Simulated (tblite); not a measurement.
Geometry relaxation of C6H11FO2Si (part 3 of 4)

The same run, continued: C6H11FO2Si; GFN2-xTB geometry optimisation, gas phase (tblite 0.8.0). It belongs to a series of runs on one base structure; here: H on C replaced by COCH3.

Geometry of the input (Å):
```
C  3.3691  -0.5683  -0.0139
C  1.9067  -0.5109  -0.4293
O  1.5365  -1.0054  -1.4766
C  0.9778  0.2060  0.4974
C  -0.3644  0.0481  0.5310
C  -1.1602  -0.9129  -0.3519
C  -1.6388  -0.2701  -1.6521
F  -2.5611  0.6893  -1.3497
Si -1.4048  1.0725  1.7025
O  -2.2853  2.1978  0.8543
H  3.4646  -0.4549  1.0678
H  3.7747  -1.5402  -0.2898
H  3.9020  0.2353  -0.5092
H  1.4797  0.8875  1.1822
H  -2.0255  -1.2873  0.2059
H  -0.5600  -1.7995  -0.5677
H  -2.1240  -1.0136  -2.2834
H  -0.8312  0.1962  -2.2097
H  -2.3402  0.1863  2.4332
H  -0.5139  1.7664  2.6702
H  -2.6105  1.8945  -0.0114
```

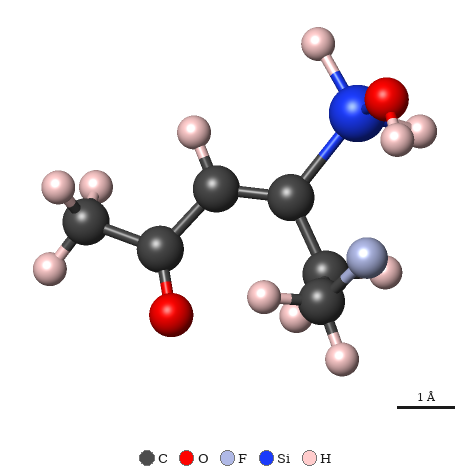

Figure 1. The geometry at step 58 of the log (ball-and-stick view, seen at a tilt).

Trajectory as extended XYZ, continued
```
21
Properties=species:S:1:pos:R:3:forces:R:3 step=46 energy=-899.90159
C     3.2852   -0.5483   -0.0247    0.0110  -0.0100  -0.0020
C     1.8347   -0.6105   -0.4457   -0.0080   0.0350  -0.0310
O     1.4698   -1.2832   -1.3894   -0.0100  -0.0110  -0.0040
C     0.9393    0.1949    0.3953   -0.0050  -0.0280   0.0680
C    -0.3872    0.0423    0.5188   -0.0200   0.0040   0.0170
C    -1.1499   -0.9384   -0.3232    0.0070  -0.0070   0.0070
C    -1.5215   -0.3148   -1.6634   -0.0130   0.0090   0.0080
F    -2.4665    0.6788   -1.4852   -0.0110   0.0150  -0.0170
Si   -1.3953    1.0930    1.7506   -0.0010  -0.0230  -0.0140
O    -2.2256    2.2551    0.9939   -0.0090  -0.0180   0.0070
H     3.3669   -0.5718    1.0587    0.0320   0.0000   0.0110
H     3.8359   -1.3772   -0.4601    0.0050  -0.0200  -0.0210
H     3.7221    0.3824   -0.3846   -0.0390   0.0190   0.0190
H     1.4356    0.9152    1.0306    0.0270   0.0140   0.0050
H    -2.0637   -1.2512    0.1867   -0.0070   0.0110  -0.0060
H    -0.5440   -1.8177   -0.5461    0.0320  -0.0020   0.0020
H    -1.9722   -1.0503   -2.3350    0.0070   0.0060  -0.0030
H    -0.6550    0.1540   -2.1354   -0.0100  -0.0250  -0.0200
H    -2.2891    0.1468    2.4278    0.0100   0.0160   0.0240
H    -0.5219    1.8404    2.6436   -0.0070  -0.0140  -0.0290
H    -2.7066    2.0775    0.1864    0.0110   0.0270  -0.0220
21
Properties=species:S:1:pos:R:3:forces:R:3 step=49 energy=-899.90329
C     3.2859   -0.5449   -0.0268   -0.0100  -0.0020  -0.0110
C     1.8340   -0.6154   -0.4465   -0.0060  -0.0340   0.0610
O     1.4684   -1.2967   -1.3838   -0.0040   0.0330   0.0100
C     0.9403    0.1872    0.4014    0.0100   0.0010  -0.0120
C    -0.3880    0.0464    0.5183    0.0310  -0.0850   0.0200
C    -1.1544   -0.9345   -0.3212   -0.0070   0.0040  -0.0170
C    -1.5217   -0.3139   -1.6657    0.0090  -0.0150   0.0100
F    -2.4585    0.6891   -1.4949   -0.0050  -0.0110  -0.0060
Si   -1.3942    1.0906    1.7518   -0.0210   0.0280   0.0030
O    -2.2234    2.2490    0.9885   -0.0320  -0.0100   0.0070
H     3.3740   -0.5883    1.0565    0.0050  -0.0070  -0.0240
H     3.8485   -1.3564   -0.4804   -0.0060  -0.0010  -0.0200
H     3.7025    0.4019   -0.3668   -0.0030   0.0200   0.0090
H     1.4430    0.9060    1.0339   -0.0010   0.0060   0.0120
H    -2.0733   -1.2358    0.1880    0.0170   0.0060  -0.0140
H    -0.5541   -1.8218   -0.5355   -0.0010   0.0550  -0.0020
H    -1.9777   -1.0516   -2.3318    0.0070   0.0210  -0.0010
H    -0.6525    0.1460   -2.1419   -0.0090  -0.0360  -0.0110
H    -2.2818    0.1434    2.4346   -0.0020   0.0100   0.0190
H    -0.5282    1.8442    2.6454    0.0100  -0.0090  -0.0210
H    -2.6976    2.0724    0.1765    0.0170   0.0250  -0.0100
21
Properties=species:S:1:pos:R:3:forces:R:3 step=51 energy=-899.90463
C     3.2852   -0.5431   -0.0291    0.0270   0.0170  -0.0170
C     1.8322   -0.6213   -0.4434    0.0140  -0.0590   0.0440
O     1.4664   -1.3051   -1.3792   -0.0050   0.0520   0.0410
C     0.9414    0.1813    0.4070    0.0120   0.0080  -0.0310
C    -0.3875    0.0434    0.5209    0.0240  -0.0130   0.0450
C    -1.1575   -0.9315   -0.3209    0.0010   0.0130   0.0080
C    -1.5210   -0.3141   -1.6668    0.0080  -0.0020  -0.0160
F    -2.4527    0.6954   -1.5036    0.0100  -0.0210   0.0090
Si   -1.3954    1.0891    1.7521   -0.0050   0.0080   0.0070
O    -2.2250    2.2445    0.9866   -0.0420   0.0100   0.0060
H     3.3808   -0.6016    1.0536   -0.0090  -0.0180  -0.0440
H     3.8570   -1.3414   -0.4981   -0.0320   0.0520  -0.0050
H     3.6841    0.4187   -0.3528    0.0070  -0.0350   0.0060
H     1.4489    0.8998    1.0375   -0.0370  -0.0200   0.0080
H    -2.0787   -1.2246    0.1873    0.0010  -0.0190  -0.0050
H    -0.5587   -1.8204   -0.5281   -0.0090   0.0190  -0.0300
H    -1.9796   -1.0514   -2.3300   -0.0180  -0.0100  -0.0120
H    -0.6509    0.1362   -2.1485    0.0220  -0.0100  -0.0040
H    -2.2759    0.1417    2.4439   -0.0110   0.0110   0.0070
H    -0.5322    1.8463    2.6432    0.0310   0.0060  -0.0040
H    -2.6899    2.0749    0.1680    0.0110   0.0110  -0.0150
21
Properties=species:S:1:pos:R:3:forces:R:3 step=53 energy=-899.90562
C     3.2855   -0.5419   -0.0306    0.0240   0.0120  -0.0050
C     1.8320   -0.6267   -0.4383    0.0190   0.0080  -0.0040
O     1.4648   -1.3068   -1.3757   -0.0120   0.0000   0.0200
C     0.9426    0.1785    0.4093   -0.0070  -0.0050   0.0170
C    -0.3860    0.0401    0.5246   -0.0170   0.0470   0.0260
C    -1.1588   -0.9292   -0.3205    0.0050   0.0060   0.0190
C    -1.5201   -0.3145   -1.6679    0.0020   0.0040  -0.0180
F    -2.4493    0.6980   -1.5080    0.0160  -0.0120   0.0120
Si   -1.3971    1.0886    1.7523    0.0100  -0.0050   0.0050
O    -2.2287    2.2417    0.9856   -0.0300   0.0110   0.0190
H     3.3857   -0.6100    1.0504   -0.0030  -0.0210  -0.0150
H     3.8604   -1.3313   -0.5091   -0.0160   0.0420  -0.0150
H     3.6742    0.4268   -0.3452    0.0140  -0.0340  -0.0030
H     1.4505    0.8957    1.0406   -0.0340  -0.0160   0.0170
H    -2.0812   -1.2189    0.1867   -0.0090  -0.0300   0.0000
H    -0.5611   -1.8181   -0.5254   -0.0040  -0.0180  -0.0420
H    -1.9821   -1.0513   -2.3290   -0.0170  -0.0230  -0.0080
H    -0.6493    0.1302   -2.1528    0.0320   0.0030   0.0010
H    -2.2739    0.1420    2.4506   -0.0120   0.0160  -0.0040
H    -0.5323    1.8467    2.6405    0.0340   0.0150   0.0030
H    -2.6847    2.0772    0.1614    0.0040   0.0000  -0.0230
21
Properties=species:S:1:pos:R:3:forces:R:3 step=56 energy=-899.90738
C     3.2867   -0.5358   -0.0356   -0.0220   0.0020  -0.0090
C     1.8315   -0.6378   -0.4312   -0.0460   0.0480  -0.0460
O     1.4586   -1.3289   -1.3584    0.0240  -0.0150   0.0220
C     0.9420    0.1730    0.4114   -0.0250  -0.0100   0.0410
C    -0.3870    0.0405    0.5301   -0.0340  -0.0200  -0.0690
C    -1.1637   -0.9262   -0.3164   -0.0100  -0.0270  -0.0380
C    -1.5127   -0.3158   -1.6717    0.0080  -0.0180   0.0230
F    -2.4327    0.7053   -1.5173    0.0180   0.0130  -0.0060
Si   -1.3972    1.0906    1.7548   -0.0110   0.0420   0.0110
O    -2.2388    2.2387    0.9887   -0.0140  -0.0170   0.0030
H     3.3910   -0.6379    1.0421    0.0240  -0.0110  -0.0090
H     3.8717   -1.2977   -0.5429    0.0030   0.0030  -0.0150
H     3.6540    0.4488   -0.3227    0.0180  -0.0120   0.0090
H     1.4483    0.8927    1.0387    0.0070   0.0090   0.0490
H    -2.0928   -1.2082    0.1853    0.0250  -0.0130  -0.0120
H    -0.5740   -1.8220   -0.5204   -0.0030   0.0080  -0.0020
H    -1.9834   -1.0519   -2.3305    0.0270   0.0120   0.0260
H    -0.6334    0.1177   -2.1550   -0.0220  -0.0180   0.0180
H    -2.2725    0.1455    2.4575   -0.0040   0.0180  -0.0040
H    -0.5243    1.8479    2.6381    0.0100   0.0110  -0.0100
H    -2.6802    2.0785    0.1547    0.0250  -0.0030   0.0180
21
Properties=species:S:1:pos:R:3:forces:R:3 step=58 energy=-899.90932
C     3.2874   -0.5290   -0.0423   -0.0410  -0.0010  -0.0070
C     1.8290   -0.6442   -0.4237   -0.0390   0.0130   0.0190
O     1.4529   -1.3460   -1.3411    0.0140  -0.0120  -0.0130
C     0.9402    0.1616    0.4260   -0.0240   0.0230  -0.0150
C    -0.3911    0.0403    0.5345   -0.0130  -0.0390  -0.0610
C    -1.1695   -0.9226   -0.3153   -0.0050  -0.0300  -0.0410
C    -1.5076   -0.3186   -1.6754   -0.0060  -0.0080   0.0210
F    -2.4147    0.7149   -1.5300    0.0140   0.0380  -0.0150
Si   -1.3991    1.0946    1.7587   -0.0130   0.0340  -0.0030
O    -2.2550    2.2311    0.9905    0.0040  -0.0120  -0.0050
H     3.4045   -0.6705    1.0301    0.0260   0.0000  -0.0230
H     3.8833   -1.2581   -0.5837   -0.0120  -0.0200  -0.0120
H     3.6311    0.4714   -0.2969    0.0360   0.0310   0.0190
H     1.4480    0.8811    1.0530   -0.0010  -0.0100   0.0510
H    -2.1026   -1.1979    0.1825    0.0220  -0.0110  -0.0090
H    -0.5861   -1.8221   -0.5189    0.0160  -0.0070   0.0300
H    -1.9886   -1.0544   -2.3272    0.0340   0.0140   0.0200
H    -0.6222    0.0985   -2.1625   -0.0320  -0.0160   0.0260
H    -2.2688    0.1510    2.4712    0.0040   0.0240  -0.0060
H    -0.5167    1.8544    2.6326   -0.0120   0.0050  -0.0210
H    -2.6632    2.0814    0.1375    0.0280  -0.0160   0.0420
21
Properties=species:S:1:pos:R:3:forces:R:3 step=60 energy=-899.91062
C     3.2860   -0.5253   -0.0466   -0.0100   0.0120  -0.0070
C     1.8256   -0.6452   -0.4192    0.0050  -0.0180   0.0320
O     1.4509   -1.3523   -1.3332   -0.0140   0.0080  -0.0120
C     0.9373    0.1569    0.4348   -0.0070   0.0280  -0.0430
C    -0.3953    0.0394    0.5339    0.0010   0.0030   0.0190
C    -1.1722   -0.9227   -0.3173    0.0080  -0.0080   0.0110
C    -1.5061   -0.3205   -1.6764   -0.0170   0.0140  -0.0050
F    -2.4049    0.7210   -1.5368    0.0050   0.0350  -0.0090
Si   -1.4007    1.0984    1.7606    0.0130  -0.0240  -0.0220
O    -2.2651    2.2271    0.9924    0.0160   0.0200   0.0130
H     3.4137   -0.6866    1.0215    0.0130   0.0020  -0.0060
H     3.8859   -1.2390   -0.6043   -0.0320  -0.0270  -0.0160
H     3.6237    0.4812   -0.2841    0.0240   0.0420   0.0200
H     1.4461    0.8727    1.0673   -0.0280  -0.0360   0.0180
H    -2.1050   -1.1964    0.1801   -0.0060  -0.0190   0.0010
H    -0.5895   -1.8219   -0.5196    0.0310  -0.0290   0.0310
H    -1.9899   -1.0561   -2.3239   -0.0010  -0.0060  -0.0160
H    -0.6188    0.0874   -2.1652    0.0060   0.0020   0.0090
H    -2.2672    0.1562    2.4787    0.0070   0.0240  -0.0020
H    -0.5122    1.8598    2.6276   -0.0180   0.0020  -0.0230
H    -2.6511    2.0830    0.1292    0.0020  -0.0240   0.0050
21
Properties=species:S:1:pos:R:3:forces:R:3 step=63 energy=-899.91188
C     3.2850   -0.5212   -0.0504    0.0170   0.0070   0.0020
C     1.8231   -0.6468   -0.4147    0.0160   0.0080  -0.0240
O     1.4487   -1.3576   -1.3267   -0.0120   0.0150   0.0120
C     0.9340    0.1569    0.4361    0.0070  -0.0110  -0.0060
C    -0.3986    0.0383    0.5335    0.0040   0.0040   0.0280
C    -1.1737   -0.9248   -0.3180   -0.0010   0.0050   0.0220
C    -1.5052   -0.3209   -1.6770    0.0070   0.0000  -0.0100
F    -2.3961    0.7284   -1.5413    0.0080  -0.0030   0.0010
Si   -1.4009    1.1000    1.7597    0.0100  -0.0230  -0.0130
O    -2.2711    2.2263    0.9951    0.0170   0.0190  -0.0100
H     3.4214   -0.6980    1.0138    0.0040   0.0010   0.0170
H     3.8834   -1.2274   -0.6198   -0.0310  -0.0110  -0.0200
H     3.6214    0.4901   -0.2728   -0.0050   0.0120   0.0090
H     1.4412    0.8660    1.0773   -0.0200  -0.0190  -0.0050
H    -2.1070   -1.1980    0.1782   -0.0130  -0.0190   0.0070
H    -0.5897   -1.8251   -0.5164    0.0110   0.0010   0.0180
H    -1.9895   -1.0566   -2.3236   -0.0240   0.0080  -0.0220
H    -0.6149    0.0805   -2.1643    0.0240   0.0090  -0.0050
H    -2.2670    0.1633    2.4826   -0.0020   0.0020   0.0100
H    -0.5090    1.8621    2.6216   -0.0070   0.0070  -0.0120
H    -2.6443    2.0812    0.1265   -0.0090  -0.0120   0.0010
21
Properties=species:S:1:pos:R:3:forces:R:3 step=65 energy=-899.91245
C     3.2859   -0.5175   -0.0531   -0.0060  -0.0040   0.0030
C     1.8228   -0.6489   -0.4120   -0.0060   0.0210  -0.0180
O     1.4456   -1.3635   -1.3198    0.0120   0.0040   0.0000
C     0.9328    0.1543    0.4378   -0.0010  -0.0170   0.0170
C    -0.4000    0.0374    0.5357    0.0000  -0.0250  -0.0130
C    -1.1756   -0.9247   -0.3165   -0.0120  -0.0040  -0.0110
C    -1.5030   -0.3215   -1.6785    0.0180  -0.0140   0.0030
F    -2.3876    0.7340   -1.5459    0.0150  -0.0180   0.0040
Si   -1.4011    1.1000    1.7589   -0.0120   0.0150   0.0100
O    -2.2746    2.2254    0.9954    0.0210  -0.0070  -0.0350
H     3.4279   -0.7095    1.0085    0.0010   0.0020  -0.0060
H     3.8823   -1.2147   -0.6361   -0.0170   0.0110  -0.0070
H     3.6143    0.5000   -0.2610   -0.0040  -0.0140   0.0040
H     1.4380    0.8600    1.0826    0.0050   0.0100   0.0060
H    -2.1111   -1.1968    0.1773    0.0010  -0.0080   0.0030
H    -0.5918   -1.8269   -0.5113   -0.0060   0.0210   0.0130
H    -1.9919   -1.0559   -2.3247   -0.0050   0.0280  -0.0020
H    -0.6092    0.0745   -2.1654    0.0040  -0.0050   0.0030
H    -2.2660    0.1677    2.4879   -0.0050  -0.0060   0.0080
H    -0.5072    1.8637    2.6168   -0.0010   0.0120  -0.0050
H    -2.6395    2.0797    0.1227   -0.0050  -0.0030   0.0230
21
Properties=species:S:1:pos:R:3:forces:R:3 step=67 energy=-899.91290
C     3.2855   -0.5140   -0.0556   -0.0180  -0.0020  -0.0070
C     1.8219   -0.6489   -0.4105   -0.0130  -0.0050   0.0210
O     1.4435   -1.3678   -1.3143    0.0170   0.0070  -0.0200
C     0.9313    0.1498    0.4423   -0.0080   0.0030   0.0160
C    -0.4019    0.0350    0.5372   -0.0110  -0.0030   0.0080
C    -1.1784   -0.9249   -0.3163    0.0000  -0.0050  -0.0050
C    -1.4999   -0.3233   -1.6800    0.0020   0.0000   0.0030
F    -2.3782    0.7376   -1.5507    0.0060   0.0020   0.0120
Si   -1.4019    1.1012    1.7593    0.0020  -0.0040   0.0190
O    -2.2759    2.2243    0.9940    0.0200  -0.0020  -0.0270
H     3.4344   -0.7204    1.0026   -0.0060  -0.0030  -0.0170
H     3.8796   -1.2008   -0.6529    0.0020   0.0140   0.0010
H     3.6073    0.5080   -0.2495    0.0040  -0.0110  -0.0020
H     1.4352    0.8528    1.0911    0.0100   0.0120   0.0010
H    -2.1146   -1.1969    0.1765    0.0010   0.0030  -0.0050
H    -0.5934   -1.8264   -0.5066   -0.0040  -0.0070  -0.0020
H    -1.9951   -1.0538   -2.3255    0.0070   0.0090  -0.0050
H    -0.6038    0.0674   -2.1670    0.0060  -0.0150   0.0060
H    -2.2646    0.1709    2.4944   -0.0020   0.0000   0.0010
H    -0.5062    1.8686    2.6119    0.0020   0.0090   0.0000
H    -2.6339    2.0786    0.1190   -0.0170  -0.0030   0.0030
21
Properties=species:S:1:pos:R:3:forces:R:3 step=69 energy=-899.91328
C     3.2840   -0.5117   -0.0575    0.0000   0.0060  -0.0060
C     1.8204   -0.6492   -0.4097   -0.0030  -0.0180   0.0210
O     1.4442   -1.3717   -1.3118   -0.0040   0.0190  -0.0140
C     0.9297    0.1476    0.4446   -0.0080   0.0070   0.0050
C    -0.4036    0.0330    0.5383   -0.0090   0.0170   0.0320
C    -1.1809   -0.9257   -0.3160    0.0160  -0.0030   0.0160
C    -1.4969   -0.3244   -1.6804   -0.0120   0.0140   0.0020
F    -2.3712    0.7396   -1.5522   -0.0020   0.0230   0.0110
Si   -1.4017    1.1020    1.7609    0.0110  -0.0170   0.0000
O    -2.2720    2.2244    0.9908    0.0150   0.0070  -0.0080
H     3.4361   -0.7273    0.9983   -0.0050  -0.0070  -0.0120
H     3.8782   -1.1912   -0.6629    0.0050   0.0070   0.0050
H     3.6041    0.5124   -0.2423   -0.0020  -0.0040  -0.0040
H     1.4341    0.8511    1.0936   -0.0020  -0.0030  -0.0090
H    -2.1178   -1.1963    0.1762   -0.0030   0.0090  -0.0120
H    -0.5964   -1.8273   -0.5026    0.0050  -0.0300  -0.0140
H    -1.9959   -1.0504   -2.3272    0.0120  -0.0150  -0.0100
H    -0.5986    0.0626   -2.1660    0.0090  -0.0150   0.0060
H    -2.2646    0.1721    2.4966   -0.0020   0.0050   0.0020
H    -0.5055    1.8725    2.6102    0.0000   0.0050   0.0020
H    -2.6347    2.0751    0.1187   -0.0200  -0.0050  -0.0120
```

Run time: the GFN2-xTB geometry optimisation behind this (21 atoms in its input) took 0.77 s (wall time) on one thread of Arm Neoverse V1, with a peak memory of 0.18 GiB. The host was shared, so the time is rough.
